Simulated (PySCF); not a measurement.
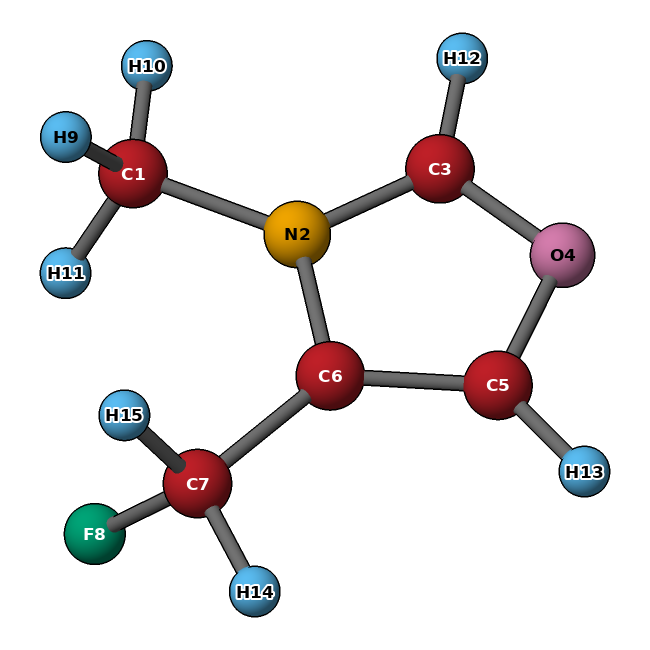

The questions are on isotropic NMR shieldings of the C atoms. The species has charge +1 and is a spin singlet. The geometry was computed by an optimisation with PBE0-D3(BJ)/def2-SVP. No frequency run is at hand to confirm it as a minimum. Properties computed with GIAO PBE0/pcSseg-1 NMR shielding, non-relativistic, IEF-PCM dichloromethane (PySCF 2.14.0).

Give the isotropic NMR shieldings of the C atoms atom by atom.

```json
{"atom": "C1", "σ (ppm)": "148.7"}
{"atom": "C3", "σ (ppm)": "25.3"}
{"atom": "C5", "σ (ppm)": "35.3"}
{"atom": "C6", "σ (ppm)": "45.5"}
{"atom": "C7", "σ (ppm)": "111.2"}
```

Run time: the PBE0/pcSseg-1 NMR shielding run behind this (15 atoms in its input) took 56 s of wall time on one thread (processor not recorded).
